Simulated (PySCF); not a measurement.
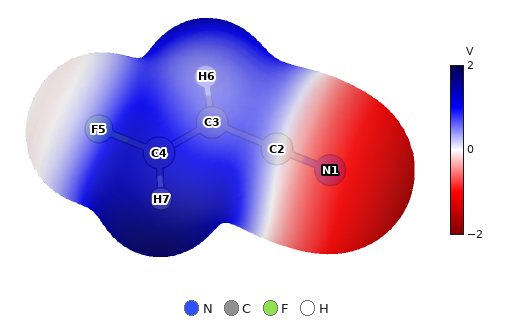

C₃H₂FN. The electrostatic potential painted on the density surface at 0.002 e/bohr³, seen at a tilt; the colour scale runs from red (negative) to blue (positive).

Geometry: PBE0-D3(BJ)/def2-SVP.

Computed with DFT single point, gas phase, functional M06-2X in PySCF 2.14.0, density-fitted response routines.

```xyz
7

N     2.5329   -0.3478   -0.0382
C     1.4340    0.0219   -0.0094
C     0.0929    0.4917    0.0173
C    -0.9400   -0.3570   -0.0195
F    -2.1810    0.0742   -0.0066
H    -0.0846    1.5699    0.0630
H    -0.8513   -1.4467   -0.0644
```

Where is the surface potential most negative and most positive?

The most negative region (about −1.7 V) lies over N1, the most positive (about +1.9 V) over H7. N1 is a likely acceptor of a hydrogen bond.

Run time: the PySCF run behind this (7 atoms in its input) took 10 s (wall time) on one thread of Arm Neoverse V1, with a peak memory of 0.71 GiB. The host was shared, so the time is rough.
